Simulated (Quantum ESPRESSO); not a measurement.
# NaBeBr3 (invented, perovskite type): band edges, effective masses and transport, part 4 of 6

Aim: where do the bands of NaBeBr3 (invented, perovskite type) have their extrema, how heavy are electrons and holes, and what Seebeck coefficient follows?

Quantum ESPRESSO 7.5; DFT PBE, scalar-relativistic, plane waves, GBRV ultrasoft pseudopotentials.

So far, gap on the ground-state mesh (eV): step 2 (a first look on a coarse mesh) 1.02; step 3 (relaxation) 0.978. The relaxed cell has a = 4.956 Å (conventional setting).

### 5. Band mesh and path

A mesh of 10×10×10 points at fixed density shows where the extrema lie and feeds the interpolation.

Contents of nscf.in:

```
&control
  verbosity = 'high'
   calculation = 'nscf'
   prefix = 'x'
   outdir = './tmp'
   pseudo_dir = './pseudo'
/
&system
  nbnd = 28
   ibrav = 0
   nat = 5
   ntyp = 3
   ecutwfc = 45.0
   ecutrho = 270.0
   occupations = 'fixed'
/
&electrons
  diago_full_acc = .true.
  diago_thr_init = 1.0d-9
   conv_thr = 1.0d-12
   mixing_beta = 0.7
   electron_maxstep = 100
/
ATOMIC_SPECIES
 Na     22.9898  Na.upf
 Be      9.0122  Be.upf
 Br     79.9040  Br.upf
CELL_PARAMETERS angstrom
     4.955744342    0.000000000    0.000000000
     0.000000000    4.955744342    0.000000000
     0.000000000    0.000000000    4.955744342
ATOMIC_POSITIONS crystal
 Na     0.000000000   0.000000000   0.000000000
 Be     0.500000000   0.500000000   0.500000000
 Br     0.500000000   0.500000000   0.000000000
 Br     0.500000000   0.000000000   0.500000000
 Br     0.000000000   0.500000000   0.500000000
K_POINTS automatic
 10 10 10 0 0 0
```

Launch:

```
$ OMP_NUM_THREADS=1 mpirun -n 4 pw.x -nk 4 -in nscf.in > nscf.out
```

What it wrote:

```text
[banner, memory and clock lines left out]
Program PWSCF v.7.5

     Atomic positions and unit cell read from directory:
     ./tmp/x.save/

     Message from routine setup:
     using ibrav=0 with symmetry is DISCOURAGED, use correct ibrav instead

     G-vector sticks info

     bravais-lattice index     =            0
     lattice parameter (alat)  =       9.3650  a.u.
     unit-cell volume          =     821.3406 (a.u.)^3
     number of atoms/cell      =            5
     number of atomic types    =            3
     number of electrons       =        34.00
     number of Kohn-Sham states=           28
     kinetic-energy cutoff     =      45.0000  Ry
     charge density cutoff     =     270.0000  Ry
     Exchange-correlation=  SLA  PW   PBX  PBC
                           (   1   4   3   4   0   0   0)

     celldm(1)=   9.365000  celldm(2)=   0.000000  celldm(3)=   0.000000
     celldm(4)=   0.000000  celldm(5)=   0.000000  celldm(6)=   0.000000

     crystal axes: (cart. coord. in units of alat)
               a(1) = (   1.000000   0.000000   0.000000 )
               a(2) = (   0.000000   1.000000   0.000000 )
               a(3) = (   0.000000   0.000000   1.000000 )

     reciprocal axes: (cart. coord. in units 2 pi/alat)
               b(1) = (  1.000000  0.000000  0.000000 )
               b(2) = (  0.000000  1.000000  0.000000 )
               b(3) = (  0.000000  0.000000  1.000000 )

     PseudoPot. # 1 for Na read from file:
     ./pseudo/Na.upf
     Pseudo is Ultrasoft, Zval =  9.0
     Using radial grid of  819 points,  5 beta functions with:
                l(1) =   0
                l(2) =   0
                l(3) =   1
                l(4) =   1
                l(5) =   2
     Q(r) pseudized with  8 coefficients,  rinner =    1.250   1.250   1.250
                                                       1.250   1.250

     PseudoPot. # 2 for Be read from file:
     ./pseudo/Be.upf
     Pseudo is Ultrasoft, Zval =  4.0
     Using radial grid of  769 points,  6 beta functions with:
                l(1) =   0
                l(2) =   0
                l(3) =   0
                l(4) =   1
                l(5) =   1
                l(6) =   2
     Q(r) pseudized with 10 coefficients,  rinner =    1.000   1.000   1.000
                                                       1.000   1.000

     PseudoPot. # 3 for Br read from file:
     ./pseudo/Br.upf
     Pseudo is Ultrasoft + core correction, Zval =  7.0
     Using radial grid of  879 points,  6 beta functions with:
                l(1) =   0
                l(2) =   0
                l(3) =   1
                l(4) =   1
                l(5) =   2
                l(6) =   2
     Q(r) pseudized with  8 coefficients,  rinner =    1.100   1.100   1.100
                                                       1.100   1.100

     atomic species   valence    mass     pseudopotential
     Na                9.00    22.98980     Na( 1.00)
     Be                4.00     9.01220     Be( 1.00)
     Br                7.00    79.90400     Br( 1.00)

     48 Sym. Ops., with inversion, found

   Cartesian axes

     site n.     atom                  positions (alat units)
         1        Na     tau(   1) = (   0.0000000   0.0000000   0.0000000  )
         2        Be     tau(   2) = (   0.5000000   0.5000000   0.5000000  )
         3        Br     tau(   3) = (   0.5000000   0.5000000   0.0000000  )
         4        Br     tau(   4) = (   0.5000000   0.0000000   0.5000000  )
         5        Br     tau(   5) = (   0.0000000   0.5000000   0.5000000  )

   Crystallographic axes

     site n.     atom                  positions (cryst. coord.)
         1        Na     tau(   1) = (  0.0000000  0.0000000  0.0000000  )
         2        Be     tau(   2) = (  0.5000000  0.5000000  0.5000000  )
         3        Br     tau(   3) = (  0.5000000  0.5000000  0.0000000  )
         4        Br     tau(   4) = (  0.5000000  0.0000000  0.5000000  )
         5        Br     tau(   5) = (  0.0000000  0.5000000  0.5000000  )

     number of k points=    56
                       cart. coord. in units 2pi/alat
        k(    1) = (   0.0000000   0.0000000   0.0000000), wk =   0.0020000
        k(    2) = (   0.0000000   0.0000000   0.1000000), wk =   0.0120000
        k(    3) = (   0.0000000   0.0000000   0.2000000), wk =   0.0120000
        k(    4) = (   0.0000000   0.0000000   0.3000000), wk =   0.0120000
        k(    5) = (   0.0000000   0.0000000   0.4000000), wk =   0.0120000
        k(    6) = (   0.0000000   0.0000000  -0.5000000), wk =   0.0060000
        [...]

                       cryst. coord.
        k(    1) = (   0.0000000   0.0000000   0.0000000), wk =   0.0020000
        k(    2) = (   0.0000000   0.0000000   0.1000000), wk =   0.0120000
        k(    3) = (   0.0000000   0.0000000   0.2000000), wk =   0.0120000
        k(    4) = (   0.0000000   0.0000000   0.3000000), wk =   0.0120000
        k(    5) = (   0.0000000   0.0000000   0.4000000), wk =   0.0120000
        k(    6) = (   0.0000000   0.0000000  -0.5000000), wk =   0.0060000
        [...]

     Dense  grid:    61445 G-vectors     FFT dimensions: (  50,  50,  50)

     Smooth grid:    33371 G-vectors     FFT dimensions: (  40,  40,  40)

     Dynamical RAM for                 wfc:       1.79 MB

     Dynamical RAM for     wfc (w. buffer):       1.79 MB

     Dynamical RAM for           str. fact:       2.81 MB

     Dynamical RAM for           local pot:       0.00 MB

     Dynamical RAM for          nlocal pot:       5.17 MB

     Dynamical RAM for                qrad:       3.96 MB

     Dynamical RAM for          rho,v,vnew:       5.67 MB

     Dynamical RAM for           G-vectors:       3.77 MB

     Dynamical RAM for          h,s,v(r/c):       0.14 MB

     Dynamical RAM for          <psi|beta>:       0.03 MB

     Dynamical RAM for                 psi:       3.58 MB

     Dynamical RAM for                hpsi:       3.58 MB

     Dynamical RAM for                spsi:       3.58 MB

     Dynamical RAM for      wfcinit/wfcrot:       3.60 MB

     Dynamical RAM for           addusdens:      45.00 MB

     The potential is recalculated from file :
     ./tmp/x.save/charge-density

     Starting wfcs are   22 randomized atomic wfcs +    6 random wfcs

     Band Structure Calculation
     Davidson diagonalization with overlap

     Computing kpt #:     1  of    14 on this pool

     Computing kpt #:     2  of    14 on this pool

     Computing kpt #:     3  of    14 on this pool

     Computing kpt #:     4  of    14 on this pool

     Computing kpt #:     5  of    14 on this pool

     Computing kpt #:     6  of    14 on this pool

     Computing kpt #:     7  of    14 on this pool

     Computing kpt #:     8  of    14 on this pool

     Computing kpt #:     9  of    14 on this pool

     Computing kpt #:    10  of    14 on this pool

     Computing kpt #:    11  of    14 on this pool

     Computing kpt #:    12  of    14 on this pool

     Computing kpt #:    13  of    14 on this pool

     Computing kpt #:    14  of    14 on this pool

     ethr =  1.00E-09,  avg # of iterations = 44.2

     End of band structure calculation

          k = 0.0000 0.0000 0.0000 (  4139 PWs)   bands (ev):

   -98.5711 -48.2308 -20.1342 -20.1342 -20.1342 -11.4809 -10.1706 -10.1706
    -1.1144  -1.1144  -1.1144   2.1474   2.1474   2.1474   2.5048   2.5048
     2.5048   4.2367   6.5464  10.1168  10.1168  10.3945  10.3945  10.3945
    13.0282  13.0282  13.0282  13.8300

          k = 0.0000 0.0000 0.1000 (  4168 PWs)   bands (ev):

   -98.5711 -48.2308 -20.1343 -20.1342 -20.1342 -11.4570 -10.2050 -10.1693
    -1.0871  -1.0871  -1.0682   2.1094   2.1094   2.1111   2.3046   2.4692
     2.4692   4.4307   6.7251  10.1219  10.2824  10.4397  10.5170  10.5170
    12.5673  13.0856  13.0856  13.6027

          k = 0.0000 0.0000 0.2000 (  4156 PWs)   bands (ev):

   -98.5711 -48.2308 -20.1345 -20.1342 -20.1342 -11.3876 -10.3016 -10.1660
    -1.0110  -1.0110  -0.9342   1.8620   1.9736   1.9736   2.0192   2.4135
     2.4135   4.9087   7.1950  10.0594  10.5699  10.7519  10.8207  10.8207
    11.5536  13.1224  13.1224  13.3876

          k = 0.0000 0.0000 0.3000 (  4160 PWs)   bands (ev):

   -98.5711 -48.2308 -20.1348 -20.1341 -20.1341 -11.2814 -10.4409 -10.1618
    -0.9060  -0.9060  -0.7291   1.3696   1.7611   1.7611   1.9112   2.3882
     2.3882   5.5811   7.8171   9.6241  10.6081  10.7636  11.1430  11.1430
    11.4440  12.8365  12.8365  13.4581

     [... levels at further points cut ...]
          k =-0.5000-0.5000-0.5000 (  4224 PWs)   bands (ev):

   -98.5711 -48.2308 -20.1347 -20.1347 -20.1347 -10.6165 -10.6165 -10.6165
    -3.1280  -0.0085  -0.0085  -0.0085   2.2655   2.2655   3.2592   3.2592
     3.2592   6.9254   7.1576   7.1576   7.1576  11.7045  12.5584  12.5584
    12.5584  12.9631  12.9631  12.9631

     highest occupied, lowest unoccupied level (ev):     3.2592    4.2367

     XML data file, pseudopotentials, collected wavefunctions
```

The job ended after 11 s (4 MPI ranks of Intel Xeon 6975P-C (Granite Rapids), shared host; peak memory 0.11 GiB; 44 s of CPU time).

Numbers from this step:

```yaml
gap_on_the_band_mesh: 0.9775 eV
```

### 6. Bands along a path

Eigenvalues along a path through the zone show the dispersion between the points of the mesh.

A path through the symmetry points, for the eye.

bands.in, as its differences from nscf.in of step 5:

```diff
@@ -2,3 +2,3 @@
   verbosity = 'high'
-   calculation = 'nscf'
+   calculation = 'bands'
    prefix = 'x'
@@ -37,3 +37,12 @@
  Br     0.000000000   0.500000000   0.500000000
-K_POINTS automatic
- 10 10 10 0 0 0
+K_POINTS crystal
+ 50
+   0.000000000  0.000000000  0.000000000 1
+   0.000000000  0.062500000  0.000000000 1
+   0.000000000  0.125000000  0.000000000 1
+   0.000000000  0.187500000  0.000000000 1
+   0.000000000  0.250000000  0.000000000 1
+   0.000000000  0.312500000  0.000000000 1
+   0.000000000  0.375000000  0.000000000 1
+   0.000000000  0.437500000  0.000000000 1
+      [... 42 more points cut here ...]
```

Launch:

```
$ OMP_NUM_THREADS=1 mpirun -n 4 pw.x -nk 4 -in bands.in > bands.out
```

What it wrote:

```text
[banner, memory and clock lines left out]
Program PWSCF v.7.5

     Atomic positions and unit cell read from directory:
     ./tmp/x.save/

     Message from routine setup:
     using ibrav=0 with symmetry is DISCOURAGED, use correct ibrav instead

     G-vector sticks info

     bravais-lattice index     =            0
     lattice parameter (alat)  =       9.3650  a.u.
     unit-cell volume          =     821.3406 (a.u.)^3
     number of atoms/cell      =            5
     number of atomic types    =            3
     number of electrons       =        34.00
     number of Kohn-Sham states=           28
     kinetic-energy cutoff     =      45.0000  Ry
     charge density cutoff     =     270.0000  Ry
     Exchange-correlation=  SLA  PW   PBX  PBC
                           (   1   4   3   4   0   0   0)

     celldm(1)=   9.365000  celldm(2)=   0.000000  celldm(3)=   0.000000
     celldm(4)=   0.000000  celldm(5)=   0.000000  celldm(6)=   0.000000

     crystal axes: (cart. coord. in units of alat)
               a(1) = (   1.000000   0.000000   0.000000 )
               a(2) = (   0.000000   1.000000   0.000000 )
               a(3) = (   0.000000   0.000000   1.000000 )

     reciprocal axes: (cart. coord. in units 2 pi/alat)
               b(1) = (  1.000000  0.000000  0.000000 )
               b(2) = (  0.000000  1.000000  0.000000 )
               b(3) = (  0.000000  0.000000  1.000000 )

     PseudoPot. # 1 for Na read from file:
     ./pseudo/Na.upf
     Pseudo is Ultrasoft, Zval =  9.0
     Using radial grid of  819 points,  5 beta functions with:
                l(1) =   0
                l(2) =   0
                l(3) =   1
                l(4) =   1
                l(5) =   2
     Q(r) pseudized with  8 coefficients,  rinner =    1.250   1.250   1.250
                                                       1.250   1.250

     PseudoPot. # 2 for Be read from file:
     ./pseudo/Be.upf
     Pseudo is Ultrasoft, Zval =  4.0
     Using radial grid of  769 points,  6 beta functions with:
                l(1) =   0
                l(2) =   0
                l(3) =   0
                l(4) =   1
                l(5) =   1
                l(6) =   2
     Q(r) pseudized with 10 coefficients,  rinner =    1.000   1.000   1.000
                                                       1.000   1.000

     PseudoPot. # 3 for Br read from file:
     ./pseudo/Br.upf
     Pseudo is Ultrasoft + core correction, Zval =  7.0
     Using radial grid of  879 points,  6 beta functions with:
                l(1) =   0
                l(2) =   0
                l(3) =   1
                l(4) =   1
                l(5) =   2
                l(6) =   2
     Q(r) pseudized with  8 coefficients,  rinner =    1.100   1.100   1.100
                                                       1.100   1.100

     atomic species   valence    mass     pseudopotential
     Na                9.00    22.98980     Na( 1.00)
     Be                4.00     9.01220     Be( 1.00)
     Br                7.00    79.90400     Br( 1.00)

     48 Sym. Ops., with inversion, found

   Cartesian axes

     site n.     atom                  positions (alat units)
         1        Na     tau(   1) = (   0.0000000   0.0000000   0.0000000  )
         2        Be     tau(   2) = (   0.5000000   0.5000000   0.5000000  )
         3        Br     tau(   3) = (   0.5000000   0.5000000   0.0000000  )
         4        Br     tau(   4) = (   0.5000000   0.0000000   0.5000000  )
         5        Br     tau(   5) = (   0.0000000   0.5000000   0.5000000  )

   Crystallographic axes

     site n.     atom                  positions (cryst. coord.)
         1        Na     tau(   1) = (  0.0000000  0.0000000  0.0000000  )
         2        Be     tau(   2) = (  0.5000000  0.5000000  0.5000000  )
         3        Br     tau(   3) = (  0.5000000  0.5000000  0.0000000  )
         4        Br     tau(   4) = (  0.5000000  0.0000000  0.5000000  )
         5        Br     tau(   5) = (  0.0000000  0.5000000  0.5000000  )

     number of k points=    50
                       cart. coord. in units 2pi/alat
        k(    1) = (   0.0000000   0.0000000   0.0000000), wk =   0.0400000
        k(    2) = (   0.0000000   0.0625000   0.0000000), wk =   0.0400000
        k(    3) = (   0.0000000   0.1250000   0.0000000), wk =   0.0400000
        k(    4) = (   0.0000000   0.1875000   0.0000000), wk =   0.0400000
        k(    5) = (   0.0000000   0.2500000   0.0000000), wk =   0.0400000
        k(    6) = (   0.0000000   0.3125000   0.0000000), wk =   0.0400000
        [...]

                       cryst. coord.
        k(    1) = (   0.0000000   0.0000000   0.0000000), wk =   0.0400000
        k(    2) = (   0.0000000   0.0625000   0.0000000), wk =   0.0400000
        k(    3) = (   0.0000000   0.1250000   0.0000000), wk =   0.0400000
        k(    4) = (   0.0000000   0.1875000   0.0000000), wk =   0.0400000
        k(    5) = (   0.0000000   0.2500000   0.0000000), wk =   0.0400000
        k(    6) = (   0.0000000   0.3125000   0.0000000), wk =   0.0400000
        [...]

     Dense  grid:    61445 G-vectors     FFT dimensions: (  50,  50,  50)

     Smooth grid:    33371 G-vectors     FFT dimensions: (  40,  40,  40)

     Dynamical RAM for                 wfc:       1.79 MB

     Dynamical RAM for     wfc (w. buffer):       1.79 MB

     Dynamical RAM for           str. fact:       2.81 MB

     Dynamical RAM for           local pot:       0.00 MB

     Dynamical RAM for          nlocal pot:       5.17 MB

     Dynamical RAM for                qrad:       3.96 MB

     Dynamical RAM for          rho,v,vnew:       5.67 MB

     Dynamical RAM for           G-vectors:       3.77 MB

     Dynamical RAM for          h,s,v(r/c):       0.14 MB

     Dynamical RAM for          <psi|beta>:       0.03 MB

     Dynamical RAM for                 psi:       3.58 MB

     Dynamical RAM for                hpsi:       3.58 MB

     Dynamical RAM for                spsi:       3.58 MB

     Dynamical RAM for      wfcinit/wfcrot:       3.60 MB

     Dynamical RAM for           addusdens:      45.00 MB

     The potential is recalculated from file :
     ./tmp/x.save/charge-density

     Starting wfcs are   22 randomized atomic wfcs +    6 random wfcs

     Band Structure Calculation
     Davidson diagonalization with overlap

     Computing kpt #:     1  of    13 on this pool

     Computing kpt #:     2  of    13 on this pool

     Computing kpt #:     3  of    13 on this pool

     Computing kpt #:     4  of    13 on this pool

     Computing kpt #:     5  of    13 on this pool

     Computing kpt #:     6  of    13 on this pool

     Computing kpt #:     7  of    13 on this pool

     Computing kpt #:     8  of    13 on this pool

     Computing kpt #:     9  of    13 on this pool

     Computing kpt #:    10  of    13 on this pool

     Computing kpt #:    11  of    13 on this pool

     Computing kpt #:    12  of    13 on this pool

     Computing kpt #:    13  of    13 on this pool

     ethr =  1.00E-09,  avg # of iterations = 43.3

     End of band structure calculation

          k = 0.0000 0.0000 0.0000 (  4139 PWs)   bands (ev):

   -98.5711 -48.2308 -20.1342 -20.1342 -20.1342 -11.4809 -10.1706 -10.1706
    -1.1144  -1.1144  -1.1144   2.1474   2.1474   2.1474   2.5048   2.5048
     2.5048   4.2367   6.5464  10.1168  10.1168  10.3945  10.3945  10.3945
    13.0282  13.0282  13.0282  13.8300

          k = 0.0000 0.0625 0.0000 (  4156 PWs)   bands (ev):

   -98.5711 -48.2308 -20.1342 -20.1342 -20.1342 -11.4715 -10.1842 -10.1701
    -1.1036  -1.1036  -1.0963   2.1329   2.1333   2.1333   2.4216   2.4895
     2.4895   4.3162   6.6177  10.1202  10.1821  10.4122  10.4437  10.4437
    12.8382  13.0507  13.0507  13.7289

          k = 0.0000 0.1250 0.0000 (  4156 PWs)   bands (ev):

   -98.5711 -48.2308 -20.1343 -20.1342 -20.1342 -11.4437 -10.2239 -10.1686
    -1.0721  -1.0721  -1.0425   2.0857   2.0857   2.0920   2.2072   2.4538
     2.4538   4.5291   6.8203  10.1195  10.3735  10.4648  10.5811  10.5811
    12.3408  13.1166  13.1166  13.5106

          k = 0.0000 0.1875 0.0000 (  4164 PWs)   bands (ev):

   -98.5711 -48.2308 -20.1345 -20.1342 -20.1342 -11.3985 -10.2867 -10.1665
    -1.0227  -1.0227  -0.9553   1.9229   1.9963   1.9963   2.0324   2.4190
     2.4190   4.8375   7.1249  10.0784  10.5495  10.6788  10.7778  10.7778
    11.6891  13.1480  13.1480  13.3712

     [... levels at further points cut ...]
          k = 0.5000 0.5000 0.0000 (  4196 PWs)   bands (ev):

   -98.5711 -48.2308 -20.1349 -20.1349 -20.1340 -10.6588 -10.6379 -10.6379
    -1.8498  -0.3674  -0.1442   1.3107   1.3107   1.5443   1.5443   2.2400
     3.2379   7.7468   7.7468   8.9227   9.3145  10.0905  10.9657  10.9657
    12.0306  13.8610  13.8610  14.1045

     XML data file, pseudopotentials, collected wavefunctions
```

The job ended after 11 s (4 MPI ranks; peak memory 0.11 GiB).

Electronic bands along the path, in eV, zero at the Fermi or highest occupied level of the dense run; v1 is the highest filled band, c1 the lowest empty one:

```
    point     v4     v3     v2     v1    c1    c2    c3    c4
        Γ  -1.11  -0.75  -0.75  -0.75  0.98  3.29  6.86  6.86
        X  -1.77  -1.46  -0.88  -0.88  3.93  4.43  5.72  6.39
        M  -1.72  -1.72  -1.02  -0.02  4.49  4.49  5.66  6.05
        Γ  -1.11  -0.75  -0.75  -0.75  0.98  3.29  6.86  6.86
        R  -0.99   0.00   0.00   0.00  3.67  3.90  3.90  3.90
        X  -1.77  -1.46  -0.88  -0.88  3.93  4.43  5.72  6.39
jump to R  -0.99   0.00   0.00   0.00  3.67  3.90  3.90  3.90
        M  -1.72  -1.72  -1.02  -0.02  4.49  4.49  5.66  6.05
```

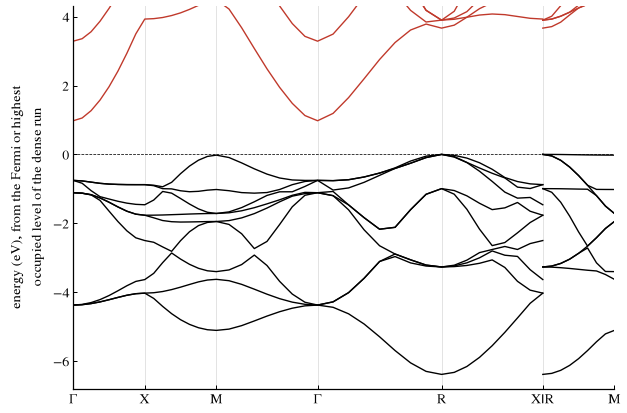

Electronic bands along the path; lines of filled and empty bands in two colours.

On this path the gap is indirect, 0.98 eV, with the valence top at R and the conduction bottom at Γ. The least direct gap is 1.73 eV.

[end of part 4 of 6]

[Launcher and loader lines and one remark on files are left out of these logs.]

[Logs are printed without paths, hosts, clocks, repeated set-up lines and the standing remarks that a program may print on its own settings, such as how far it seeks lower states.]

[Hosts, paths, dates, database ids (printed as entryN), source tags and the programs' standing remarks are cut or masked in the printed files.]
